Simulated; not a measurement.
# How bonds meet in amorphous Ga₂O₃

Amorphous Ga₂O₃ at 4.90 g/cm³. 80 atoms were held at 2800 K for 0.7 ps with the machine-learned potential MACE-MP-0b2 and cooled to 300 K within 2.7 ps, which gives the atoms little time to settle. After that the atoms were relaxed with PBE in the fixed cell. At this density PBE finds a pressure of −1.6 GPa: the cell would rather shrink.

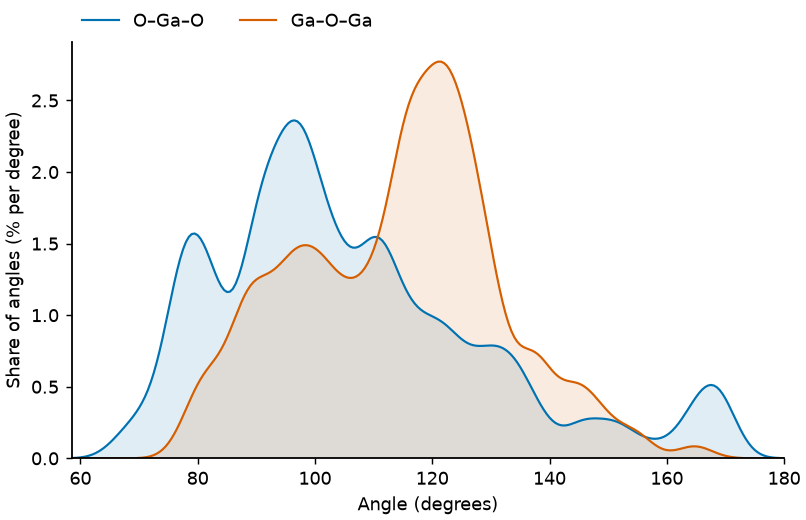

The O–Ga–O angles average 106.4° with a standard deviation of 23.5°; 15 of the 32 Ga atoms have four neighbours, 14 five and 3 six, counted to 2.9 Å. The Ga–O–Ga angles average 114.3° with a standard deviation of 17.5°. The curves are smoothed by 3°.

Values given without a source come from calculations.

The run (relaxation of atoms, PBE, Ga2O3, 80 atoms, k-mesh 1×1×1, cutoff 420 eV) took 77 s on 4 threads of Arm Neoverse V1, shared host.
